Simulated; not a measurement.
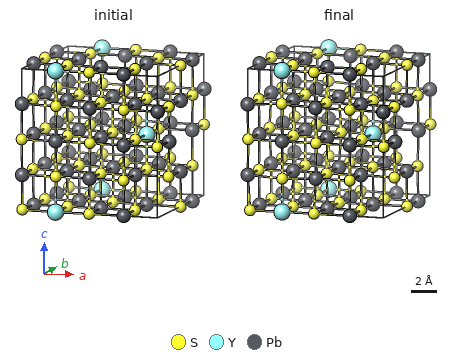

The structure of a defect cell of composition S$_{32}$Y$_{2}$Pb$_{30}$ before (left) and after (right) a relaxation, at one scale.

Style: ball-and-stick. Shown: the cell of the calculation (origin shifted), slightly off an axis.

All numbers below come from an electronic-structure code, DFT, PBEsol, PAW, plane waves. Set-up: plane-wave cutoff 420 eV; k-point mesh 1 × 1 × 1; mesh shifted by (0.25, 0.25, 0.25); collinear spin; atoms relaxed in a fixed cell; force threshold 0.03 eV/Å; at most 80 steps.

**Describe what moved and what it gained.**

The atom that moves furthest is an S atom (0.22 Å along +a). Largest moves by element: S 0.22 Å, Pb 0.08 Å, Y 0.06 Å. The cell doesn't change. Some distances before and after: S–Y 2.996 → 2.772 Å, Pb–S 2.912 → 3.127 Å, Pb–S 2.929 → 3.133 Å, S–Y 2.968 → 2.783 Å. Bond angles that change, for instance: S–Pb–S 90.6° → 82.2°, S–Pb–S 91.2° → 83.4°, S–Pb–S 89.8° → 82.4°. The energy falls by 1.306 eV per cell of the calculation in 4 geometry steps. The largest force component goes from 1.2 to 0.022 eV/Å. The program noted that the starting moments weren't kept.

Timing: the PBEsol relaxation behind this (64 atoms in its input) took 9.2 s of wall time on one NVIDIA GB200 GPU, with 8 threads of Arm Neoverse V2. The host was shared with other jobs. The program was a development build.
